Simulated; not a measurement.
**PbS2: how the settings move a single-point run**

How sensitive is a single-point run of PbS2 to its settings? A reference run comes first, then six runs with altered input. The cell is built on a prototype (fluorite) and needn't be the phase found in nature.

Method: reference: DFT, r2SCAN, plane waves, PAW.

4 further runs of the same task are left out: 4 that didn't finish.

## 1. The starting structure

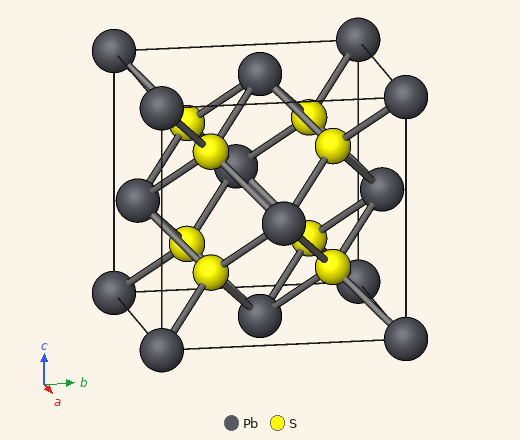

The starting structure, seen slightly off an axis (lead dark grey, sulfur yellow). Atoms on the faces are drawn again on the opposite ones. The cell drawn here is the conventional one.

As a file:

```xyz
3
Lattice="0.0000 3.3652 3.3652 3.3652 0.0000 3.3652 3.3652 3.3652 0.0000" Properties=species:S:1:pos:R:3 pbc="T T T"
Pb    0.0000    0.0000    0.0000
S     1.6826    1.6826    1.6826
S     5.0478    5.0478    5.0478
```

## 2. The reference run

The input, input.yaml:

```yaml
crystal:
  lattice:
    - [0.0, 3.3652050266, 3.3652050266]
    - [3.3652050266, 0.0, 3.3652050266]
    - [3.3652050266, 3.3652050266, 0.0]
  atoms:
    - { symbol: Pb, position: [0.0, 0.0, 0.0] }
    - { symbol: S, position: [0.25, 0.25, 0.25] }
    - { symbol: S, position: [0.75, 0.75, 0.75] }
kpoints:
  mp_grid: { grid: [4, 4, 4] }
hamiltonian:
  xc: r2scan
scf:
  occupations: { method: fermi_dirac, width: 0.02 }
  n_extra_bands: 4
output:
  forces: true
  stress: true
  eigenvalues: true
  write_density: true
  write_potential: true
  elf: true
  volumetric_format: npy
```

Run with:

```console
$ dft run input.yaml --threads 4 --pin off --max-ram 3686MiB --backend cpu --events-out ev --progress --plain --runs-dir out
```

Log, cut to the lines that bear on the results:

```text
Warning: RAYON_NUM_THREADS=4 ignored (pool sized by the plan → 4); use --threads N
scf.n_extra_bands = 4 over 13 filled bands (N_el = 26.0): the run solves 17 bands
[...]
Pseudopotentials: kind: paw
Pseudopotential: Pb, paw, valence charge 14, recommended cutoff 500 eV (meta_gga), Pb.paw
Pseudopotential: S, paw, valence charge 6, recommended cutoff 500 eV (meta_gga), S.paw
Functional definition: r2SCAN
[...]
Crystal: 3 atoms, lattice volume = 76.219 Å³
Basis set: ecut = 500 eV, 1917 PW (Γ), exchange–correlation on 144×144×144 points (64 copies of the dense FFT grid, shifted against one another)
Bands: 17, of which v1, the nominal top of the filled ones, is band 13 counted from 1 (12 counted from 0)
Symmetry: 48 space group operations
Space group: Fm-3m (ITA 225), of the structure as read, at distance tolerance 4.2e-5 Å
k-points: 8 of 64
[...]
SCF iter   1: F=—  HF=-13731.672409 eV  |F-HF|=—  |Δ(HF+E_count)|=         —  Δρ=6.09e-3  dr2=1.78e-2  dr2_τ=2.20e-3  ethr=1.77e-3  ⟨swp⟩=6.5  Hψ=821  notcnv=0
[...]
SCF iter   8: F=-13731.684972 eV  HF=-13731.684972 eV  |F-HF|=4.95e-9  |Δ(HF+E_count)|=   1.76e-7  Δρ=3.57e-6  dr2=1.62e-8  dr2_τ=3.79e-10  ethr=3.85e-10  ⟨swp⟩=9.6  Hψ=1022  notcnv=0
[...]
SCF converged after 8 iterations
Free energy (F): -13731.684972 eV
[...]
E sigma→0 (E₀):  -13731.677838 eV
Entropy (-TS):   -0.014267 eV (-4.756 meV/atom)
Fermi energy:    6.077782 eV
[...]
--- Forces (eV/Å), atoms counted from 1 ---
  atom   1  Pb    -0.00000000     0.00000000    -0.00000000
  atom   2  S     -0.00000000     0.00000000     0.00000000
  atom   3  S     -0.00000000     0.00000000    -0.00000000
[...]
--- Stress (GPa, compression-positive) ---
       -0.546908       0.000000      -0.000000
        0.000000      -0.546908       0.000000
       -0.000000      -0.000000      -0.546908
  P = ⅓ Tr σ = -0.5469 GPa (-5.469 kbar)
--- Band table (eV; the first three rows and the last of 8) ---
  k-point 0: bands = ["-10.8020", "-10.8020", "-10.8020", "-10.7507", "-10.7507", "-7.8379", "-5.0327", "1.3466", "3.7787", "3.7787", "3.7787", "4.9729", "4.9729", "4.9729", "9.1086", "9.1086", "9.1086"]
[...]
```

Run time: 5.9 s. Hardware: 4 threads of an x86-64 CPU, shared host; peak memory 0.55 GiB.

## 3. Changing settings: ecutwfc 200

Edit input.yaml of step 2 so:

```diff
@@ -20,5 +20,3 @@
   eigenvalues: true
-  write_density: true
-  write_potential: true
-  elf: true
-  volumetric_format: npy
+basis:
+  ecutwfc: 200
```

Run with:

```console
$ dft run input.yaml --threads 4 --pin off --max-ram 3686MiB --backend cpu --events-out ev --progress --plain --runs-dir out
```

Log, cut to the lines that bear on the results:

```text
Warning: basis.ecutwfc = 200 eV is below the records' recommended 500 eV, and the density's cutoff is lower with it unless basis.ecutrho_ratio is high enough to keep the records' density cutoff: compare with a run at a higher cutoff
Warning: RAYON_NUM_THREADS=4 ignored (pool sized by the plan → 4); use --threads N
scf.n_extra_bands = 4 over 13 filled bands (N_el = 26.0): the run solves 17 bands
[...]
[... 4 set-up lines as earlier in the session ...]
[...]
Crystal: 3 atoms, lattice volume = 76.219 Å³
Basis set: ecut = 200 eV, 531 PW (Γ), exchange–correlation on 96×96×96 points (64 copies of the dense FFT grid, shifted against one another)
Bands: 17, of which v1, the nominal top of the filled ones, is band 13 counted from 1 (12 counted from 0)
[... 1 set-up line as earlier in the session ...]
[...]
SCF iter   8: F=-13725.216248 eV  HF=-13725.216248 eV  |F-HF|=6.41e-9  |Δ(HF+E_count)|=   2.32e-7  Δρ=8.54e-6  dr2=7.20e-8  dr2_τ=8.54e-10  ethr=3.85e-10  ⟨swp⟩=3.6  Hψ=589  notcnv=0
[...]
SCF converged after 8 iterations
Free energy (F): -13725.216248 eV
[...]
E sigma→0 (E₀):  -13725.209623 eV
Entropy (-TS):   -0.013250 eV (-4.417 meV/atom)
Fermi energy:    6.045093 eV
[...]
--- Forces (eV/Å), atoms counted from 1 ---
  atom   1  Pb    -0.00000000     0.00000000     0.00000000
  atom   2  S      0.00000000     0.00000000    -0.00000000
  atom   3  S      0.00000000    -0.00000000     0.00000000
[...]
--- Stress (GPa, compression-positive) ---
        1.506812       0.000000       0.000000
       -0.000000       1.506812       0.000000
        0.000000       0.000000       1.506812
  P = ⅓ Tr σ = 1.5068 GPa (15.068 kbar)
--- Band table (eV; the first three rows and the last of 8) ---
  k-point 0: bands = ["-11.7864", "-11.7864", "-11.7864", "-11.6830", "-11.6830", "-7.8002", "-4.9724", "1.1246", "3.7649", "3.7649", "3.7649", "5.0085", "5.0085", "5.0085", "9.2736", "9.2736", "9.2736"]
[...]
```

Wall time 3.6 s (4 threads of an x86-64 CPU, shared host); peak memory 0.37 GiB.

Changing the cutoff moves the energy by +2.16 eV/atom, and the pressure goes from -0.5 to 1.5 GPa. The lower cutoff gives the higher energy: the smaller basis describes the state less well. The log warns that the cutoff is under what these potentials recommend, so the shift is basis error.

## 4. Variant: pseudopotentials.kind nc

Edit input.yaml of step 2 so:

```diff
@@ -13,2 +13,3 @@
   xc: r2scan
+  pseudopotentials: { kind: nc }
 scf:
@@ -20,5 +21 @@
   eigenvalues: true
-  write_density: true
-  write_potential: true
-  elf: true
-  volumetric_format: npy
```

Run with:

```console
$ dft run input.yaml --threads 4 --pin off --max-ram 3686MiB --backend cpu --events-out ev --progress --plain --runs-dir out
```

Log, cut to the lines that bear on the results:

```text
Warning: RAYON_NUM_THREADS=4 ignored (pool sized by the plan → 4); use --threads N
scf.n_extra_bands = 4 over 13 filled bands (N_el = 26.0): the run solves 17 bands
[...]
Pseudopotentials: kind: nc
Pseudopotential: Pb, nc, valence charge 14, recommended cutoff 850 eV (normal), Pb.nc.paw
Pseudopotential: S, nc, valence charge 6, recommended cutoff 770 eV (normal), S.nc.paw
[... 1 set-up line as earlier in the session ...]
[...]
Crystal: 3 atoms, lattice volume = 76.219 Å³
Basis set: ecut = 850 eV, 4279 PW (Γ), exchange–correlation on 192×192×192 points (64 copies of the dense FFT grid, shifted against one another)
Bands: 17, of which v1, the nominal top of the filled ones, is band 13 counted from 1 (12 counted from 0)
[... 2 set-up lines as earlier in the session ...]
k-points: 8 of 64
[...]
SCF iter   9: F=-2979.427474 eV  HF=-2979.427474 eV  |F-HF|=5.14e-9  |Δ(HF+E_count)|=   2.49e-8  Δρ=2.35e-6  dr2=6.68e-9  dr2_τ=2.55e-10  ethr=3.85e-10  ⟨swp⟩=7.1  Hψ=647  notcnv=0
[...]
SCF converged after 9 iterations
Free energy (F): -2979.427474 eV
[...]
E sigma→0 (E₀):  -2979.420131 eV
Entropy (-TS):   -0.014686 eV (-4.895 meV/atom)
Fermi energy:    6.242877 eV
[...]
--- Forces (eV/Å), atoms counted from 1 ---
  atom   1  Pb     0.00000000    -0.00000000    -0.00000000
  atom   2  S      0.00000000     0.00000000     0.00000000
  atom   3  S      0.00000000     0.00000000     0.00000000
[...]
--- Stress (GPa, compression-positive) ---
       -0.508055      -0.000000       0.000000
        0.000000      -0.508055      -0.000000
        0.000000      -0.000000      -0.508055
  P = ⅓ Tr σ = -0.5081 GPa (-5.081 kbar)
--- Band table (eV; the first three rows and the last of 8) ---
  k-point 0: bands = ["-10.6290", "-10.6290", "-10.6290", "-10.5794", "-10.5794", "-7.6709", "-4.8676", "1.4948", "3.9461", "3.9461", "3.9461", "5.1455", "5.1455", "5.1455", "9.2884", "9.2884", "9.2884"]
[...]
```

Wall time 9.7 s (4 threads of an x86-64 CPU, shared host); peak memory 0.83 GiB.

After a change of potentials the difference of the totals has no physical meaning; pressure, gap, moments and forces, where computed, barely move. The two sets of potentials agree on what can be compared.

## 5. A further run, with the input changed

Edit input.yaml of step 2 so:

```diff
@@ -14,3 +14,3 @@
 scf:
-  occupations: { method: fermi_dirac, width: 0.02 }
+  occupations: { method: fixed }
   n_extra_bands: 4
@@ -20,5 +20 @@
   eigenvalues: true
-  write_density: true
-  write_potential: true
-  elf: true
-  volumetric_format: npy
```

Run with:

```console
$ dft run input.yaml --threads 4 --pin off --max-ram 3686MiB --backend cpu --events-out ev --progress --plain --runs-dir out
```

Log, cut to the lines that bear on the results:

```text
Warning: RAYON_NUM_THREADS=4 ignored (pool sized by the plan → 4); use --threads N
scf.n_extra_bands = 4 over 13 filled bands (N_el = 26.0): the run solves 17 bands
[...]
[... 4 set-up lines as earlier in the session ...]
[...]
Crystal: 3 atoms, lattice volume = 76.219 Å³
Basis set: ecut = 500 eV, 1917 PW (Γ), exchange–correlation on 144×144×144 points (64 copies of the dense FFT grid, shifted against one another)
Bands: 17, of which v1, the nominal top of the filled ones, is band 13 counted from 1 (12 counted from 0)
[... 2 set-up lines as earlier in the session ...]
k-points: 8 of 64
[...]
SCF iter   1: F=—  HF=-13731.477450 eV  |F-HF|=—  |Δ(HF+E_count)|=         —  Δρ=8.35e-3  dr2=5.12e-2  dr2_τ=3.64e-3  ethr=1.77e-3  ⟨swp⟩=4.9  Hψ=663  notcnv=0  defer=12
[...]
WARN: a fill by count may have filled part of one level: at k-index 0 the highest filled band, 5.012553 eV, and the lowest empty band, 5.012553 eV, stand 0.000e0 eV apart, within the solve's uncertainty, 3.162e-4 eV. If they are one level, whatever splits it, however little, can move the [...]
SCF converged after 6 iterations
Free energy (F): -13731.486815 eV
[...]
E sigma→0 (E₀):  -13731.486815 eV
Fermi energy:    6.404731 eV
[...]
--- Forces (eV/Å), atoms counted from 1 ---
  atom   1  Pb    -0.00000000     0.00000000    -0.00000000
  atom   2  S     -0.00000000    -0.00000000    -0.00000000
  atom   3  S     -0.00000000     0.00000000    -0.00000000
[...]
--- Stress (GPa, compression-positive) ---
       -0.599329      -0.000000      -0.000000
        0.000000      -0.599329      -0.000000
       -0.000000       0.000000      -0.599329
  P = ⅓ Tr σ = -0.5993 GPa (-5.993 kbar)
--- Band table (eV; the first three rows and the last of 8) ---
  k-point 0: bands = ["-10.9264", "-10.9264", "-10.9264", "-10.8786", "-10.8786", "-7.7868", "-4.9490", "1.3152", "3.8368", "3.8368", "3.8368", "5.0126", "5.0126", "5.0126", "9.1051", "9.1051", "9.1051"]
[...]
```

It took 4.7 s on 4 threads of an x86-64 CPU, shared host; peak memory 0.55 GiB.

## 6. A look at that input

The run converged and reported no error, with warnings (band overlap at count, metallic iterate, unresolved pair at count). Its log warns: «a fill by count may have filled part of one level: at k-index 0 the highest filled band, 5.012553 eV, and the lowest empty band, 5.012553 eV, stand 0.000e0 eV apart ...»

The suspect setting: scf.occupations.method is fixed; scf.occupations.width is missing. What could go wrong: fixed occupations where they can't hold. The run converged, but that does not make its result sound.

To undo it: set scf.occupations.method to fermi_dirac and scf.occupations.width to 0.02.

Changing the smearing moves the energy by +63.7 meV/atom (σ→0 values).

## 7. Variant: occupations.width 0.001

Edit input.yaml of step 2 so:

```diff
@@ -14,3 +14,3 @@
 scf:
-  occupations: { method: fermi_dirac, width: 0.02 }
+  occupations: { method: fermi_dirac, width: 0.001 }
   n_extra_bands: 4
@@ -20,5 +20 @@
   eigenvalues: true
-  write_density: true
-  write_potential: true
-  elf: true
-  volumetric_format: npy
```

Run with:

```console
$ dft run input.yaml --threads 4 --pin off --max-ram 3686MiB --backend cpu --events-out ev --progress --plain --runs-dir out
```

Log, cut to the lines that bear on the results:

```text
Warning: RAYON_NUM_THREADS=4 ignored (pool sized by the plan → 4); use --threads N
scf.n_extra_bands = 4 over 13 filled bands (N_el = 26.0): the run solves 17 bands
[...]
[... 4 set-up lines as earlier in the session ...]
[...]
Crystal: 3 atoms, lattice volume = 76.219 Å³
Basis set: ecut = 500 eV, 1917 PW (Γ), exchange–correlation on 144×144×144 points (64 copies of the dense FFT grid, shifted against one another)
Bands: 17, of which v1, the nominal top of the filled ones, is band 13 counted from 1 (12 counted from 0)
[... 2 set-up lines as earlier in the session ...]
k-points: 8 of 64
[...]
SCF iter  16: F=-13731.674046 eV  HF=-13731.674046 eV  |F-HF|=1.91e-7  |Δ(HF+E_count)|=   9.14e-7  Δρ=1.23e-5  dr2=3.02e-8  dr2_τ=3.62e-9  ethr=3.85e-10  ⟨swp⟩=4.2  Hψ=657  notcnv=0
[...]
SCF converged after 16 iterations
Free energy (F): -13731.674046 eV
[...]
E sigma→0 (E₀):  -13731.673854 eV
Entropy (-TS):   -0.000384 eV (-0.128 meV/atom)
Fermi energy:    6.100645 eV
[...]
--- Forces (eV/Å), atoms counted from 1 ---
  atom   1  Pb     0.00000000     0.00000000     0.00000000
  atom   2  S     -0.00000000     0.00000000     0.00000000
  atom   3  S     -0.00000000     0.00000000     0.00000000
[...]
--- Stress (GPa, compression-positive) ---
       -0.827299       0.000000       0.000000
        0.000000      -0.827299       0.000000
       -0.000000       0.000000      -0.827299
  P = ⅓ Tr σ = -0.8273 GPa (-8.273 kbar)
--- Band table (eV; the first three rows and the last of 8) ---
  k-point 0: bands = ["-10.8421", "-10.8421", "-10.8421", "-10.7919", "-10.7919", "-7.8240", "-5.0092", "1.3375", "3.7953", "3.7953", "3.7953", "4.9829", "4.9829", "4.9829", "9.1064", "9.1064", "9.1064"]
[...]
```

Run time: 8.6 s. Hardware: 4 threads of an x86-64 CPU, shared host; peak memory 0.55 GiB.

Changing the smearing moves the energy by +1.3 meV/atom (σ→0 values).

## 8. Changing settings: occupations.method methfessel_paxton, occupations.width 0.001

Edit input.yaml of step 2 so:

```diff
@@ -14,3 +14,3 @@
 scf:
-  occupations: { method: fermi_dirac, width: 0.02 }
+  occupations: { method: methfessel_paxton, width: 0.001 }
   n_extra_bands: 4
@@ -20,5 +20 @@
   eigenvalues: true
-  write_density: true
-  write_potential: true
-  elf: true
-  volumetric_format: npy
```

Run with:

```console
$ dft run input.yaml --threads 4 --pin off --max-ram 3686MiB --backend cpu --events-out ev --progress --plain --runs-dir out
```

Log, cut to the lines that bear on the results:

```text
Warning: RAYON_NUM_THREADS=4 ignored (pool sized by the plan → 4); use --threads N
scf.n_extra_bands = 4 over 13 filled bands (N_el = 26.0): the run solves 17 bands
[...]
[... 4 set-up lines as earlier in the session ...]
[...]
Crystal: 3 atoms, lattice volume = 76.219 Å³
Basis set: ecut = 500 eV, 1917 PW (Γ), exchange–correlation on 144×144×144 points (64 copies of the dense FFT grid, shifted against one another)
Bands: 17, of which v1, the nominal top of the filled ones, is band 13 counted from 1 (12 counted from 0)
[... 2 set-up lines as earlier in the session ...]
k-points: 8 of 64
[...]
Stability not checked: this state was not tested for a lower state beside it, because cold or Methfessel-Paxton smearing, or corrected tetrahedra, fill the levels in a way that the test cannot read (fill_not_monotonic; see scf.lower_state_search)
Free energy (F): -13731.673729 eV
[...]
E sigma→0 (E₀):  -13731.673713 eV
Entropy (-TS):   -0.000067 eV (-0.022 meV/atom)
Fermi energy:    6.101557 eV
[...]
--- Forces (eV/Å), atoms counted from 1 ---
  atom   1  Pb     0.00000000    -0.00000000     0.00000000
  atom   2  S      0.00000000     0.00000000    -0.00000000
  atom   3  S      0.00000000     0.00000000     0.00000000
[...]
--- Stress (GPa, compression-positive) ---
       -0.827396       0.000000      -0.000000
        0.000000      -0.827396      -0.000000
        0.000000       0.000000      -0.827396
  P = ⅓ Tr σ = -0.8274 GPa (-8.274 kbar)
--- Band table (eV; the first three rows and the last of 8) ---
  k-point 0: bands = ["-10.8420", "-10.8420", "-10.8420", "-10.7918", "-10.7918", "-7.8241", "-5.0093", "1.3375", "3.7952", "3.7952", "3.7952", "4.9828", "4.9828", "4.9828", "9.1064", "9.1064", "9.1064"]
[...]
```

Wall time 14 s (4 threads of an x86-64 CPU, shared host); peak memory 0.55 GiB.

Changing the smearing moves the energy by +1.4 meV/atom (σ→0 values).

## 9. Changing settings: mp_grid.grid [3, 3, 3]

Edit input.yaml of step 2 so:

```diff
@@ -10,3 +10,3 @@
 kpoints:
-  mp_grid: { grid: [4, 4, 4] }
+  mp_grid: { grid: [3, 3, 3] }
 hamiltonian:
@@ -20,5 +20 @@
   eigenvalues: true
-  write_density: true
-  write_potential: true
-  elf: true
-  volumetric_format: npy
```

Run with:

```console
$ dft run input.yaml --threads 4 --pin off --max-ram 3686MiB --backend cpu --events-out ev --progress --plain --runs-dir out
```

Log, cut to the lines that bear on the results:

```text
Warning: RAYON_NUM_THREADS=4 ignored (pool sized by the plan → 4); use --threads N
scf.n_extra_bands = 4 over 13 filled bands (N_el = 26.0): the run solves 17 bands
[...]
[... 4 set-up lines as earlier in the session ...]
[...]
Crystal: 3 atoms, lattice volume = 76.219 Å³
Basis set: ecut = 500 eV, 1917 PW (Γ), exchange–correlation on 144×144×144 points (64 copies of the dense FFT grid, shifted against one another)
Bands: 17, of which v1, the nominal top of the filled ones, is band 13 counted from 1 (12 counted from 0)
[... 2 set-up lines as earlier in the session ...]
k-points: 4 of 27
[...]
SCF iter   9: F=-13731.744772 eV  HF=-13731.744772 eV  |F-HF|=8.63e-9  |Δ(HF+E_count)|=   9.23e-8  Δρ=3.43e-6  dr2=1.61e-8  dr2_τ=1.55e-10  ethr=3.85e-10  ⟨swp⟩=5.8  Hψ=291  notcnv=0
[...]
SCF converged after 9 iterations
Free energy (F): -13731.744772 eV
[...]
E sigma→0 (E₀):  -13731.735076 eV
Entropy (-TS):   -0.019393 eV (-6.464 meV/atom)
Fermi energy:    6.001950 eV
[...]
--- Forces (eV/Å), atoms counted from 1 ---
  atom   1  Pb     0.00000000    -0.00000000     0.00000000
  atom   2  S      0.00000000    -0.00000000     0.00000000
  atom   3  S     -0.00000000    -0.00000000     0.00000000
[...]
--- Stress (GPa, compression-positive) ---
       -0.198122       0.000000      -0.000000
       -0.000000      -0.198122       0.000000
        0.000000       0.000000      -0.198122
  P = ⅓ Tr σ = -0.1981 GPa (-1.981 kbar)
--- Band table (eV) ---
  k-point 0: bands = ["-10.7351", "-10.7351", "-10.7351", "-10.6818", "-10.6818", "-7.8642", "-5.0756", "1.3608", "3.7481", "3.7481", "3.7481", "4.9530", "4.9530", "4.9530", "9.1108", "9.1108", "9.1108"]
[...]
```

Run time: 4.6 s. Hardware: 4 threads of an x86-64 CPU, shared host; peak memory 0.53 GiB.

Changing the k-point mesh moves the energy by -19.9 meV/atom, and the pressure goes from -0.5 to -0.2 GPa. The energy is not variational in the mesh, so the sign tells nothing.

## 10. All runs together

| run | ending | energy change | pressure (GPa) | gap (eV) | force (eV/Å) | cycles | time |
| --- | --- | --- | --- | --- | --- | --- | --- |
| reference | converged | 0 | -0.5 | 0.00 | 0.00 | 8 | 5.9 s |
| 1: ecutwfc 200 | converged | +2.16 eV/atom | 1.5 | 0.00 | 0.00 | 8 | 3.6 s |
| 2: pseudopotentials.kind nc | converged | not comparable | -0.5 | 0.00 | 0.00 | 9 | 9.7 s |
| 3: occupations.method fixed, width left out | converged | +63.7 meV/atom (σ→0) | -0.6 | 0.00 | 0.00 | 6 | 4.7 s |
| 4: occupations.width 0.001 | converged | +1.3 meV/atom (σ→0) | -0.8 | 0.00 | 0.00 | 16 | 8.6 s |
| 5: occupations.method methfessel_paxton, occupations.width 0.001 | converged | +1.4 meV/atom (σ→0) | -0.8 | 0.00 | 0.00 | 30 | 14 s |
| 6: mp_grid.grid [3, 3, 3] | converged | -19.9 meV/atom | -0.2 | 0.00 | 0.00 | 9 | 4.6 s |

Times don't compare one to one where runs were asked for different outputs or read a saved state (see the inputs); cycles may leave out searches for a lower state.

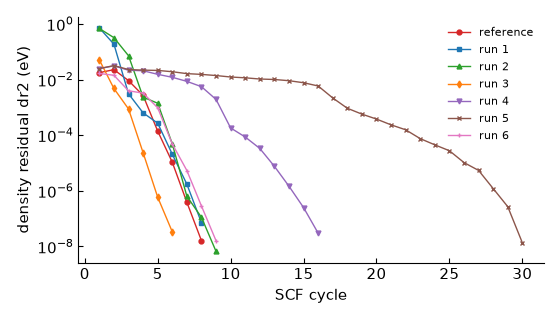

Residual by cycle in the longest SCF loop of each run; runs are numbered as in the table.

What this shows: Run 3 forced a fixed filling on bands that overlap, as the log warns, so it is not on the ground state. Semilocal functionals close small gaps, so the missing gap need not be the real solid's. Run 1 ran under the cutoff that the potentials recommend, as the log warns, so basis error is mixed into its values, and swamps them where the cutoff is far short. Of the variants the dearest is «occupations.method methfessel_paxton, occupations.width 0.001» (14 s), the cheapest «ecutwfc 200» (3.6 s), on a shared host.
